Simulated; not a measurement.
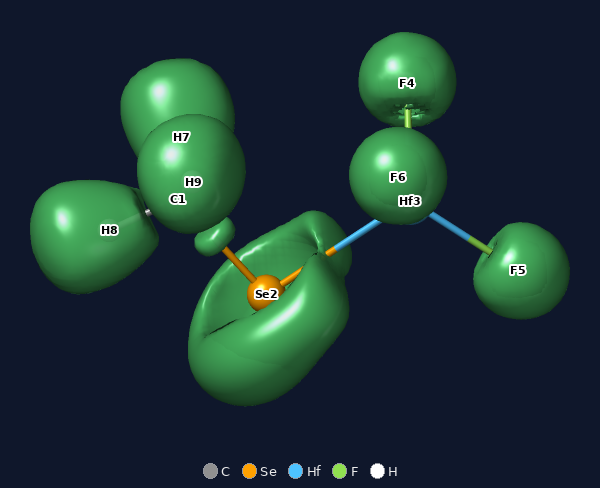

Figure. CH₃F₃HfSe. Isosurface of the ELF at 0.8 (green), seen at a tilt. Only the valence region is drawn (cores and ρ < 0.01 e/Å³ removed).

Geometry: PBE0-D4/def2-TZVP; core potentials replace the inner electrons of Hf.

The calculation used RKS PBE0-D4/def2-TZVPP.

```xyz
9

C    -0.0632   -1.2848    1.0845
Se    1.5009   -0.6159    0.0779
Hf    0.1476    1.2278   -1.0646
F    -1.2523    0.4167   -2.0583
F     1.3106    2.2365   -2.1691
F    -0.6599    2.2850    0.2907
H    -0.7635   -1.7735    0.4109
H     0.3274   -2.0119    1.7933
H    -0.5476   -0.4799    1.6347
```

Where are the electrons localised?

The ELF exceeds this value in one region between bonded C–Se atoms (shared pairs), three regions around hydrogen nuclei, three regions wrapped around F (the valence shell of each) and one region wrapped around Se (its valence shell).

Values along some short contacts:
Hf–F (1.89 Å): the ELF peaks at about 0.80 in the valence shell of F, 0.5 Å from its nucleus, and drops to about 0.20 between the two atoms. C–Se (1.98 Å): the ELF peaks at about 0.90 between the atoms, as expected for a covalent bond.

Timing: the PBE0-D4/def2-TZVPP single point behind this (9 atoms in its input) took 2.6 s of wall time on 4 threads of Intel Xeon 6975P-C. The command was `dft run in.yaml --threads 4 --pin off --events-out ev --progress --plain --max-ram 11315MiB`. The host was shared, so the time is rough. The program was a development build.
